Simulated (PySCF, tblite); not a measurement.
# C₄H₈: changes of charge

Aim: compute the changes of charge of C₄H₈ (`C1CCC1`).

Computed with tblite 0.8.0 and PySCF 2.14.0 and routines of our own; the level stands in each step. Atoms count from 0.

### 1 The system as given

12 atoms, charge 0, multiplicity 1; geometry from: start built from the parent or by distance geometry.

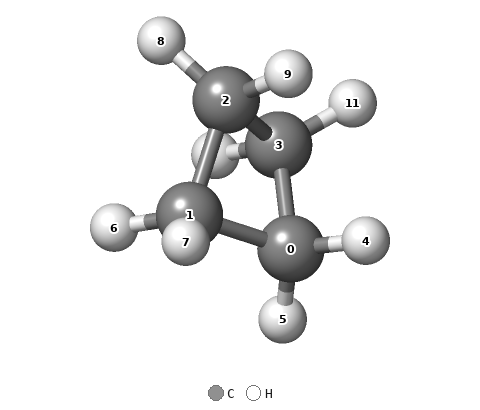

The starting geometry (carbon grey, hydrogen white).

### 2 Relaxing the molecule with GFN2-xTB

Job settings and geometry (Å):

```
{"job": {"kind": "relax", "xc": "GFN2-xTB", "basis": "xTB"}, "charge": 0, "multiplicity": 1}
C      0.307900     0.910100    -0.461400
C      0.999900    -0.313100     0.047300
C     -0.278200    -0.625200     0.798500
C     -0.972900     0.078400    -0.412000
H      0.201800     1.730500     0.285700
H      0.548100     1.175100    -1.495400
H      1.167200    -1.110700    -0.695300
H      1.884400    -0.090100     0.707800
H     -0.544400    -1.698600     0.868500
H     -0.389800    -0.033900     1.736600
H     -1.016500    -0.622500    -1.271900
H     -1.905000     0.598700    -0.160400
```

Started as:

```console
$ OMP_NUM_THREADS=1 python redox_run.py task.json out
```

This one command runs all jobs of the session in turn.

The log of the run:

```text
step      E/eV     max force
  0    -342.94716    2.696
  1    -343.14684    1.020
  2    -343.25305    0.825
  3    -343.33538    0.500
  4    -343.35889    0.456
  5    -343.38452    0.316
  6    -343.39377    0.233
  7    -343.40118    0.199
  8    -343.40601    0.169
  9    -343.41072    0.164
 10    -343.41570    0.200
 11    -343.42319    0.299
 12    -343.43445    0.370
 13    -343.45001    0.338
 14    -343.46488    0.283
 15    -343.47269    0.198
 16    -343.47753    0.203
 17    -343.48335    0.208
 18    -343.48817    0.200
 19    -343.49265    0.171
 20    -343.49677    0.124
 21    -343.50001    0.119
 22    -343.50229    0.110
 23    -343.50391    0.090
 24    -343.50515    0.082
 25    -343.50601    0.069
 26    -343.50675    0.081
 27    -343.50712    0.050
 28    -343.50748    0.036
 29    -343.50760    0.030
 30    -343.50768    0.021
 31    -343.50771    0.016
 32    -343.50774    0.015
 33    -343.50778    0.017
 34    -343.50780    0.011
 35    -343.50781    0.007
```

Along the way: (not every step is listed)

```csv
step,energy from step 0 (eV),largest force (eV/Å)
0,0.0000,2.6958
1,-0.1997,1.0200
2,-0.3059,0.8254
3,-0.3882,0.4998
4,-0.4117,0.4556
5,-0.4374,0.3161
6,-0.4466,0.2335
7,-0.4540,0.1993
8,-0.4588,0.1694
10,-0.4685,0.2000
12,-0.4873,0.3698
14,-0.5177,0.2832
16,-0.5304,0.2031
18,-0.5410,0.2003
20,-0.5496,0.1238
22,-0.5551,0.1096
24,-0.5580,0.0820
26,-0.5596,0.0811
28,-0.5603,0.0362
30,-0.5605,0.0208
31,-0.5605,0.0156
32,-0.5606,0.0153
33,-0.5606,0.0166
34,-0.5606,0.0114
35,-0.5607,0.0067
```

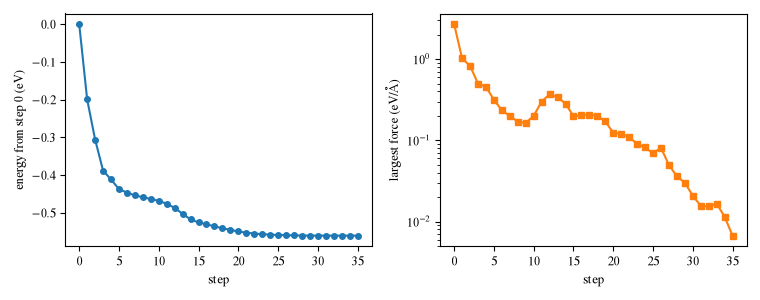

Energy and force, step by step.

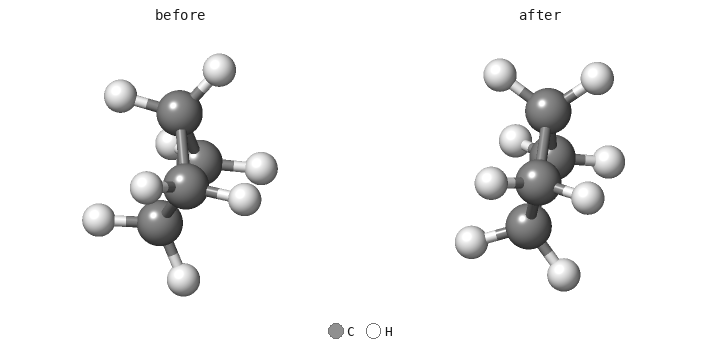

The geometry before (left) and after (right).

Distances of close pairs at the start and the end, largest changes first:

```csv
bond,before (Å),after (Å),change (Å)
C0–C1,1.495,1.537,+0.042
C1–H7,1.126,1.088,-0.038
C0–H4,1.115,1.088,-0.027
C2–C3,1.563,1.536,-0.027
C2–H9,1.115,1.088,-0.026
C3–H10,1.110,1.088,-0.022
C1–C2,1.515,1.537,+0.022
C2–H8,1.108,1.088,-0.020
```

The end geometry stands in the next job.

### 3 Harmonic vibrations with GFN2-xTB

Job settings and geometry (Å):

```
{"job": {"kind": "ir", "xc": "GFN2-xTB", "basis": "xTB"}, "charge": 0, "multiplicity": 1}
C      0.300159     0.844050    -0.615507
C      1.041380    -0.234829     0.189281
C     -0.307229    -0.760992     0.704612
C     -1.033484     0.151200    -0.296030
H      0.381885     1.835518    -0.174717
H      0.558636     0.908690    -1.670428
H      1.565940    -0.951483    -0.439627
H      1.728056     0.131641     0.949892
H     -0.476810    -1.828580     0.580502
H     -0.500382    -0.495384     1.741892
H     -1.446668    -0.390583    -1.144465
H     -1.809087     0.789381     0.122540
```

The log of the run:

```text
mode    cm-1     km/mol
  1      86.5      0.00
  2     706.3      5.91
  3     791.6      0.36
  4     792.1      0.37
  5     830.0      1.44
  6     982.5      0.00
  7    1010.9      0.02
  8    1011.0      0.01
  9    1058.3      0.00
 10    1095.7      0.00
 11    1156.0      0.00
 12    1174.9      0.00
 13    1208.5      0.01
 14    1208.6      0.01
 15    1250.1      0.00
 16    1257.8      0.00
 17    1269.5      0.01
 18    1269.6      0.01
 19    1474.2      0.00
 20    1480.1      0.04
 21    1480.4      0.04
 22    1503.4      0.00
 23    2988.3      0.08
 24    3002.7     11.23
 25    3004.2     10.41
 26    3010.8      4.54
 27    3016.0     88.45
 28    3017.7     90.41
 29    3020.3      1.53
 30    3025.3    174.64
ZPE 288.201  H(298)-E 301.823  G(298)-E 222.243 kJ/mol  S 266.91 J/(mol K)
```

Which atoms move in the most intense modes:

```csv
cm⁻¹,km/mol,atoms
706,5.9,"C3 12 %, C2 12 %, C0 12 %, C1 12 %"
3003,11.2,"H7 30 %, H11 27 %, H10 18 %, H6 16 %"
3004,10.4,"H8 29 %, H5 27 %, H4 18 %, H9 17 %"
3011,4.5,"H7 22 %, H11 19 %, H5 17 %, H8 14 %"
3016,88.5,"H6 30 %, H10 28 %, H11 19 %, H7 17 %"
3018,90.4,"H4 32 %, H9 26 %, H5 20 %, H8 17 %"
3020,1.5,"H8 17 %, H10 15 %, H9 14 %, H5 14 %"
3025,174.6,"H9 21 %, H4 18 %, H10 17 %, H6 15 %"
```

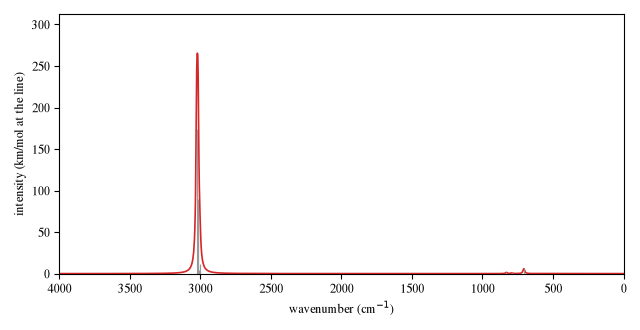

The infrared spectrum from these modes, unscaled. Lines are broadened to a width of 14 cm⁻¹ (Lorentzian).

### 4 Geometry optimisation at PBE0-D3(BJ)/def2-SVP

The job, as its differences from that of step 3:

```diff
@@ -1,2 +1,2 @@
-{"job": {"kind": "ir", "xc": "GFN2-xTB", "basis": "xTB"}, "charge": 0, "multiplicity": 1}
+{"job": {"xc": "PBE0", "basis": "def2-SVP", "d3": "d3bj", "grid": 1, "kind": "geom"}, "charge": 0, "multiplicity": 1}
 C      0.300159     0.844050    -0.615507
```

The log of the run:

```text
step   0  E = -156.91080682  max force = 0.008231
step   1  E = -156.91202539  max force = 0.002060
step   2  E = -156.91231487  max force = 0.001090
step   3  E = -156.91192915  max force = 0.003444
step   4  E = -156.91261476  max force = 0.001587
step   5  E = -156.91262862  max force = 0.000343
optimisation converged
```

Run time: 13 s. Hardware: 1 thread of Arm Neoverse V2, shared host; peak memory 0.4 GiB.

The steps of the relaxation: (the energy doesn't fall at every step)

```csv
step,energy from step 0 (eV),largest force component (eV/Å)
0,0.0000,0.4233
1,-0.0332,0.1059
2,-0.0410,0.0561
3,-0.0305,0.1771
4,-0.0492,0.0816
5,-0.0496,0.0176
```

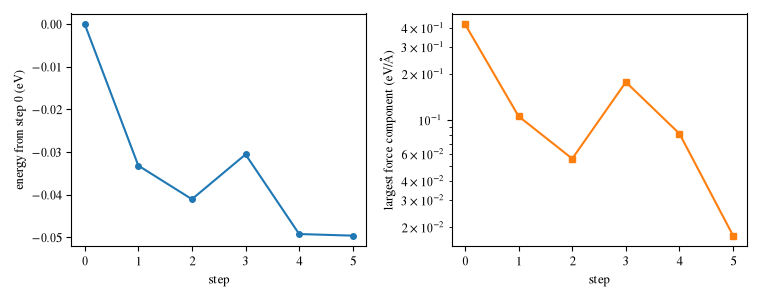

Energy and largest force along the relaxation.

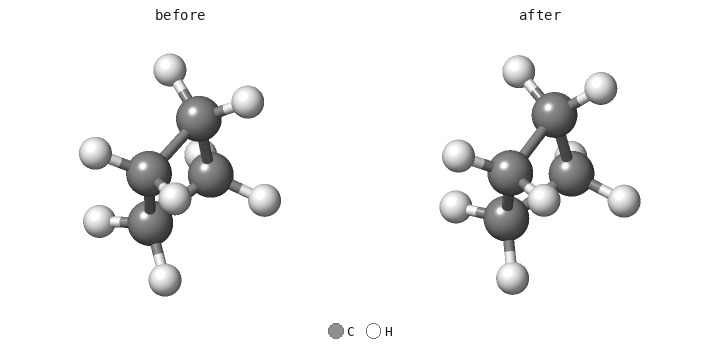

Before and after, at one scale.

Distances of close pairs at the start and the end, largest changes first:

```csv
bond,before (Å),after (Å),change (Å)
C2–H9,1.088,1.102,+0.014
C0–H4,1.088,1.102,+0.013
C3–H10,1.088,1.102,+0.013
C1–H6,1.088,1.102,+0.013
C0–H5,1.088,1.101,+0.013
C2–H8,1.088,1.101,+0.013
C3–H11,1.088,1.101,+0.013
C1–H7,1.088,1.101,+0.013
```

The end geometry stands in the next job.

```csv
at the end point,value
point group (found at 0.08 Å tolerance),D2d
"rotational constants (GHz, main isotopes)","10.750, 10.750, 6.386"
dipole moment (D),0.00
```

### 5 Harmonic vibrations (C4H8): PBE0-D3(BJ)/def2-SVP

Job settings and geometry (Å):

```
{"job": {"xc": "PBE0", "basis": "def2-SVP", "d3": "d3bj", "grid": 2, "kind": "hessian"}, "charge": 0, "multiplicity": 1}
C      0.297862     0.878680    -0.563020
C      1.037132    -0.277866     0.140006
C     -0.311321    -0.713322     0.748758
C     -1.022278     0.112597    -0.342494
H      0.332996     1.803117     0.034910
H      0.586916     1.127418    -1.595999
H      1.410367    -1.018228    -0.585207
H      1.859706    -0.026287     0.827355
H     -0.529763    -1.790862     0.808882
H     -0.462620    -0.276173     1.748453
H     -1.279162    -0.508297    -1.215351
H     -1.915741     0.689453    -0.057226
```

The log of the run:

```text
coarse grid: 9304 points
cycle   1  E = -156.8618152709  dE =  2.658e-01  |g| = 2.920e-01  |ddm| = 3.290e+00
cycle   2  E = -156.8544269721  dE =  7.388e-03  |g| = 3.519e-01  |ddm| = 7.225e-01
cycle   3  E = -156.8872202752  dE = -3.279e-02  |g| = 2.164e-02  |ddm| = 3.713e-01
cycle   4  E = -156.8873204407  dE = -1.002e-04  |g| = 3.920e-03  |ddm| = 3.073e-02
cycle   5  E = -156.8873242534  dE = -3.813e-06  |g| = 1.545e-04  |ddm| = 6.535e-03
final grid: 87808 points
cycle   6  E = -156.9126344183  dE = -1.829e-05  |g| = 7.028e-03  |ddm| = 2.715e-02
cycle   7  E = -156.9126273570  dE =  7.061e-06  |g| = 8.836e-03  |ddm| = 1.599e-02
cycle   8  E = -156.9126476618  dE = -2.030e-05  |g| = 2.210e-04  |ddm| = 8.761e-03
cycle   9  E = -156.9126476733  dE = -1.152e-08  |g| = 1.997e-05  |ddm| = 3.646e-04
cycle  10  E = -156.9126476734  dE = -9.715e-11  |g| = 6.308e-06  |ddm| = 4.601e-05
converged SCF energy = -156.9126476734

mode    cm-1
  1     192.2
  2     632.6
  3     756.2
  4     756.2
  5     882.5
  6     941.2
  7     941.2
  8     965.9
  9     976.5
 10    1050.6
 11    1165.2
 12    1175.3
 13    1246.3
 14    1246.3
 15    1249.3
 16    1259.9
 17    1294.5
 18    1294.5
 19    1452.1
 20    1452.1
 21    1455.8
 22    1498.0
 23    3072.8
 24    3074.6
 25    3074.7
 26    3082.4
 27    3125.2
 28    3138.0
 29    3138.1
 30    3151.1
ZPE 291.538  H(298)-E 304.869  G(298)-E 226.324 kJ/mol  S 263.44 J/(mol K)
```

It took 1.7 min on 1 thread of Arm Neoverse V2, shared host; peak memory 1.4 GiB.

Zero-point energy 291.54 kJ/mol (xTB gave 288.20).

### 6 Single point (C4H8): wB97X-D3(BJ)/ma-def2-TZVP

Geometry: PBE0-D3(BJ)/def2-SVP.

The job, as its differences from that of step 5:

```diff
@@ -1,2 +1,2 @@
-{"job": {"xc": "PBE0", "basis": "def2-SVP", "d3": "d3bj", "grid": 2, "kind": "hessian"}, "charge": 0, "multiplicity": 1}
+{"job": {"kind": "sp", "xc": "wB97X", "basis": "ma-def2-TZVP", "d3": "d3bj", "grid": 2}, "charge": 0, "multiplicity": 1}
 C      0.297862     0.878680    -0.563020
```

The log of the run:

```text
coarse grid: 9304 points
cycle   1  E = -157.3634533624  dE =  5.275e-01  |g| = 1.777e-01  |ddm| = 2.295e+00
cycle   2  E = -157.3716655489  dE = -8.212e-03  |g| = 7.872e-02  |ddm| = 2.035e-01
cycle   3  E = -157.3729603405  dE = -1.295e-03  |g| = 3.701e-02  |ddm| = 7.892e-02
cycle   4  E = -157.3733000323  dE = -3.397e-04  |g| = 1.936e-03  |ddm| = 3.166e-02
cycle   5  E = -157.3733015391  dE = -1.507e-06  |g| = 3.780e-04  |ddm| = 4.846e-03
final grid: 87808 points
cycle   6  E = -157.3609005051  dE = -4.028e-05  |g| = 2.577e-03  |ddm| = 4.730e-02
cycle   7  E = -157.3609014522  dE = -9.472e-07  |g| = 1.807e-03  |ddm| = 4.478e-03
cycle   8  E = -157.3609022051  dE = -7.529e-07  |g| = 2.414e-04  |ddm| = 1.358e-03
cycle   9  E = -157.3609022246  dE = -1.949e-08  |g| = 3.044e-05  |ddm| = 4.566e-04
cycle  10  E = -157.3609022252  dE = -5.362e-10  |g| = 8.335e-06  |ddm| = 1.010e-04
converged SCF energy = -157.3609022252
```

Run time: 6.2 s. Hardware: 1 thread of Arm Neoverse V2, shared host; peak memory 0.65 GiB.

### 7 Single point (C4H8+ (doublet)): wB97X-D3(BJ)/ma-def2-TZVP

Geometry: PBE0-D3(BJ)/def2-SVP, that of another charge or spin state.

The job, as its differences from that of step 6:

```diff
@@ -1,2 +1,2 @@
-{"job": {"kind": "sp", "xc": "wB97X", "basis": "ma-def2-TZVP", "d3": "d3bj", "grid": 2}, "charge": 0, "multiplicity": 1}
+{"job": {"kind": "sp", "xc": "wB97X", "basis": "ma-def2-TZVP", "d3": "d3bj", "grid": 2}, "charge": 1, "multiplicity": 2}
 C      0.297862     0.878680    -0.563020
```

The log of the run:

```text
final grid: 87808 points
cycle   1  E = -156.9574973880  dE = -2.097e-09  |g| = 1.704e-05  |ddm| = 4.222e-05
converged SCF energy = -156.9574973880
```

Wall time 43 s (1 thread of Arm Neoverse V2, shared host); peak memory 0.72 GiB.

### 8 Geometry optimisation with GFN2-xTB

This step treats C₄H₈+ (doublet).

Job settings and geometry (Å):

```
{"job": {"kind": "relax", "xc": "GFN2-xTB", "basis": "xTB"}, "charge": 1, "multiplicity": 2}
C      0.314100     0.872600    -0.568300
C      1.026400    -0.269200     0.117000
C     -0.293900    -0.720900     0.751900
C     -1.024800     0.127200    -0.363100
H      0.329800     1.799300     0.046200
H      0.575900     1.125700    -1.604800
H      1.410800    -1.012400    -0.596200
H      1.871200    -0.017300     0.832400
H     -0.520800    -1.797700     0.807700
H     -0.472000    -0.278900     1.753800
H     -1.286100    -0.512300    -1.222200
H     -1.924200     0.682700    -0.057400
```

The log of the run:

```text
step      E/eV     max force
  0    -329.23944    1.861
  1    -329.35415    0.661
  2    -329.39488    0.461
  3    -329.41038    0.269
  4    -329.41690    0.170
  5    -329.41990    0.158
  6    -329.42780    0.213
  7    -329.43347    0.207
  8    -329.44038    0.254
  9    -329.44739    0.285
 10    -329.45681    0.310
 11    -329.46838    0.304
 12    -329.48271    0.362
 13    -329.49881    0.358
 14    -329.51642    0.297
 15    -329.53362    0.263
 16    -329.54432    0.188
 17    -329.54686    0.141
 18    -329.54716    0.171
 19    -329.54880    0.080
 20    -329.54932    0.065
 21    -329.55032    0.075
 22    -329.55085    0.054
 23    -329.55118    0.038
 24    -329.55133    0.031
 25    -329.55147    0.027
 26    -329.55157    0.020
 27    -329.55162    0.013
 28    -329.55164    0.009
```

Along the way:

```csv
step,energy from step 0 (eV),largest force (eV/Å)
0,0.0000,1.8607
1,-0.1147,0.6612
2,-0.1554,0.4609
3,-0.1709,0.2693
4,-0.1775,0.1705
5,-0.1805,0.1581
6,-0.1884,0.2128
7,-0.1940,0.2071
8,-0.2009,0.2538
9,-0.2079,0.2850
10,-0.2174,0.3102
11,-0.2289,0.3041
12,-0.2433,0.3624
13,-0.2594,0.3579
14,-0.2770,0.2971
15,-0.2942,0.2626
16,-0.3049,0.1881
17,-0.3074,0.1411
18,-0.3077,0.1711
19,-0.3094,0.0795
20,-0.3099,0.0649
21,-0.3109,0.0753
22,-0.3114,0.0538
23,-0.3117,0.0377
24,-0.3119,0.0311
25,-0.3120,0.0266
26,-0.3121,0.0204
27,-0.3122,0.0128
28,-0.3122,0.0086
```

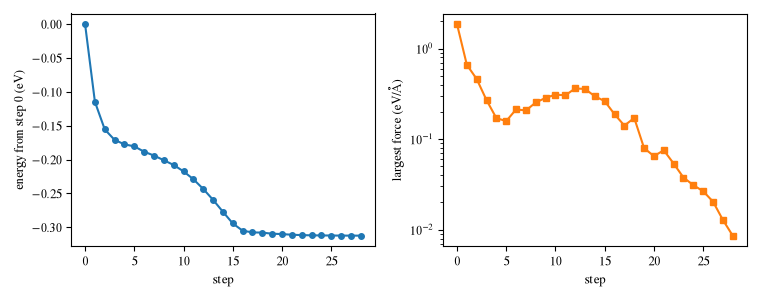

Energy and largest force along the relaxation.

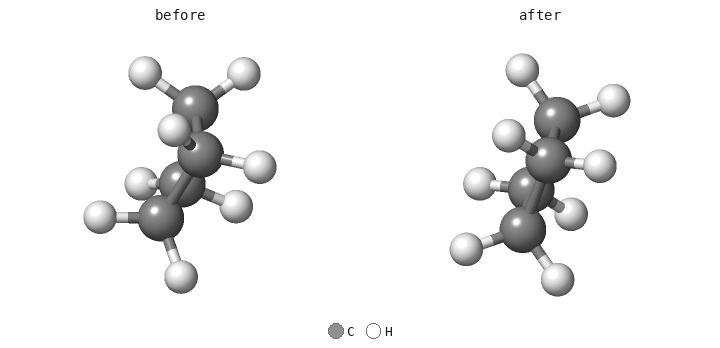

Before and after, at one scale.

Distances of close pairs at the start and the end, largest changes first:

```csv
bond,before (Å),after (Å),change (Å)
C2–C3,1.580,1.512,-0.068
C1–H7,1.135,1.097,-0.038
C0–C3,1.546,1.512,-0.034
C1–C2,1.533,1.512,-0.021
C0–H4,1.112,1.097,-0.015
C2–H9,1.109,1.097,-0.012
C3–H10,1.102,1.097,-0.005
C2–H8,1.102,1.097,-0.005
```

The next job starts from the end point, and lists it.

### 9 Harmonic vibrations with GFN2-xTB

Job settings and geometry (Å):

```
{"job": {"kind": "ir", "xc": "GFN2-xTB", "basis": "xTB"}, "charge": 1, "multiplicity": 2}
C      0.299467     0.793791    -0.659425
C      1.025416    -0.191374     0.228774
C     -0.298391    -0.793872     0.642715
C     -1.024348     0.191609    -0.245307
H      0.442024     1.854682    -0.417862
H      0.538188     0.739148    -1.729148
H      1.725725    -0.868082    -0.276931
H      1.627514     0.243450     1.036628
H     -0.441822    -1.854128     0.399139
H     -0.536066    -0.742970     1.712831
H     -1.626116    -0.241601    -1.054166
H     -1.725100     0.868206     0.259764
```

The log of the run:

```text
mode    cm-1     km/mol
  1     156.9      0.00
  2     534.5      0.00
  3     535.2      0.00
  4     648.4    128.60
  5     805.1      0.00
  6     849.8      0.01
  7     850.6      0.01
  8     854.9      0.01
  9     892.2      0.00
 10     977.3    158.94
 11     977.4    159.51
 12    1015.7      0.00
 13    1051.0      0.00
 14    1127.2      0.00
 15    1173.5      0.00
 16    1225.9      0.00
 17    1236.8      2.01
 18    1236.9      2.22
 19    1295.0    517.55
 20    1295.3    512.59
 21    1320.6      0.00
 22    1391.5      0.00
 23    2859.8      0.01
 24    2874.2      0.00
 25    2874.3      0.04
 26    2887.0    142.41
 27    2918.4    168.92
 28    2918.7    170.03
 29    2921.6      3.23
 30    2941.7      0.06
ZPE 267.050  H(298)-E 281.597  G(298)-E 201.222 kJ/mol  S 269.58 J/(mol K)
```

The strongest bands and the atoms that carry them (share of the mass-weighted mode):

```csv
cm⁻¹,km/mol,atoms
648,128.6,"H4 12 %, H7 12 %, H6 12 %, H5 12 %"
977,158.9,"C2 16 %, C0 16 %, H10 14 %, H7 14 %"
977,159.5,"C3 16 %, C1 16 %, H9 14 %, H5 14 %"
1295,517.5,"H10 20 %, H11 20 %, H7 20 %, H6 20 %"
1295,512.6,"H5 20 %, H4 20 %, H9 20 %, H8 20 %"
2887,142.4,"H10 12 %, H11 12 %, H9 12 %, H5 11 %"
2918,168.9,"H4 27 %, H5 27 %, H8 21 %, H9 20 %"
2919,170.0,"H6 28 %, H7 27 %, H11 20 %, H10 19 %"
```

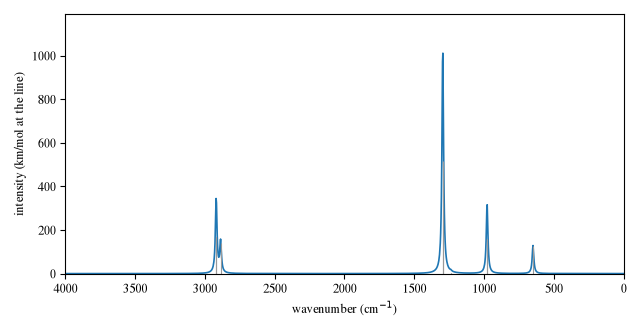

The infrared spectrum from these modes, unscaled. Lines are broadened to a width of 14 cm⁻¹ (Lorentzian).

(Part 1 of 2 ends here.)
